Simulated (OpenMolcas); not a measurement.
# BGeH3Cl2 (SMILES Cl[B](Cl)[GeH3]): UHF/ANO-R1 (sfX2C, RICD fitting, scramble 0.25)

We compute the energy along one coordinate of BGeH3Cl2. 

The calculation is run with OpenMolcas 26.06.

5 further runs of the same task are left out: 1 that didn't finish, 4 set aside as unsound or not needed.

## 1. The molecule

BGeH3Cl2: 7 atoms, total charge 0, spin state singlet. SMILES: `Cl[B](Cl)[GeH3]`. Geometry: relaxed at PBE0-D4/def2-TZVP.

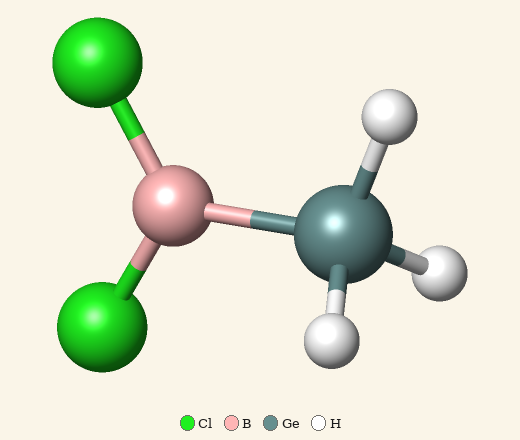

The structure, seen from a chosen angle (chlorine green, boron pink, germanium teal, hydrogen white).

## 2. The energy along one coordinate at UHF/ANO-R1 (sfX2C, RICD fitting, scramble 0.25)

point1.xyz

```xyz
7
R = 5.224
Cl     4.835636    -2.240783     2.603071
B      0.206400    -1.021900     0.511500
Cl    -1.082400    -2.191800     0.604700
Ge    -0.123100     0.798500    -0.412200
H     -0.556200     0.560600    -1.868300
H     -1.266100     1.534300     0.306700
H      1.133300     1.680500    -0.396700
```

job.input

```
* BCl2GeH3 Hartree-Fock
&GATEWAY
Coord
point1.xyz
Basis
ANO-R1
Group
NoSym
RICD
&SEWARD
&SCF
UHF
Scramble
0.25
PrOrbitals
0
>>> ForEach K in (1, 2, 3, 4, 5, 6, 7, 8, 9)
&GATEWAY
Coord
$CurrDir/point$K.xyz
Basis
ANO-R1
Group
NoSym
RICD
&SEWARD
&SCF
UHF
PrOrbitals
0
FileOrb
$Project.UhfOrb
>>> EndDo
```

Launch:

```console
$ export MOLCAS_MEM=1860
$ pymolcas job.input > job.log
```

Log:

```text
--- Start Module: gateway ---
[...]
--- Stop Module: gateway /rc=_RC_ALL_IS_WELL_ ---
[...]
      Basis functions          104
[...]
       Convergence after  25 Iterations
[...]
::    Total SCF energy                              -3045.3775931239
[...]
--- Start Module: seward ---
[...]
--- Stop Module: seward /rc=_RC_ALL_IS_WELL_ ---
[...]
--- Start Module: scf ---
[...]
       Convergence after  10 Iterations
[...]
::    Total SCF energy                              -3045.4939050579
[...]
      Total spin, S                                    -0.0000000000
[...]
      Total electronic charge=   74.000000
      Total            charge=   -0.000000
[...]
      Dipole Moment (debye):
      Origin of the operator (angstrom)=    0.0659   -0.4660    0.2163
                   X=  9.1857E-01               Y=  1.0241E-01               Z=  2.5932E-01           Total=  9.5995E-01
      Quadrupole Moment (debye*angstrom):
[...]
--- Stop Module: scf /rc=_RC_ALL_IS_WELL_ ---
[...]
```

Run time: 2.6 min. Hardware: 1 thread of Intel Xeon Platinum 8375C at 2.90GHz (Ice Lake), shared host; peak memory 0.16 GiB.

The scan, from its lowest point:

```
B2–Cl1 (Å)  energy (kJ/mol)
     5.224            367.3
     4.179            365.7
     3.483            358.6
     2.960            331.4
     2.525            239.0
     2.177            107.8
     1.915             20.6
     1.741              0.0
     1.567             61.9
```

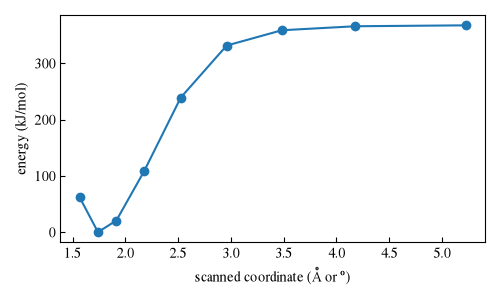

Energy along the scan.

## 3. What came out

At UHF/ANO-R1 (sfX2C, RICD fitting, scramble 0.25):

| quantity | value |
| --- | --- |
| lowest energy of the scan | -3045.51749 Eh |
